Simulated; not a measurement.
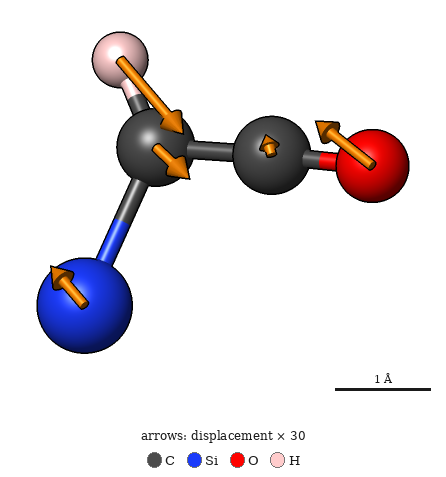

This is a relaxation of C₂HOSi (multiplicity 2). The starting structure is drawn; orange arrows show the displacements, magnified 30 times. The two geometries are superimposed by the best rigid fit.

A ball-and-stick model, seen at a tilt.



The calculation used an electronic-structure code, UKS PBE0-D4/def2-TZVP. Set-up: force threshold 0.005 eV/Å; at most 200 steps.

Question: Describe the change and its energy.

Answer: The atom that moves furthest after the best rigid fit is the H atom (0.039 Å). By element the largest moves are H 0.039 Å, O 0.030 Å, Si 0.021 Å, C 0.019 Å. Near-neighbour distances that change, for instance: C–O 1.175 → 1.154 Å, C–H 1.105 → 1.085 Å, C–C 1.344 → 1.324 Å, C–Si 1.845 → 1.829 Å. The energy falls by 4.36 kJ/mol in 7 geometry steps. Largest force component: 2 eV/Å at the start, 0.0023 eV/Å at the end.

Time and hardware: the PBE0-D4/def2-TZVP run behind this (5 atoms in its input) took 29 s of wall time on 2 threads of Intel Xeon 6975P-C. The host was shared with other jobs. The program was a development build.
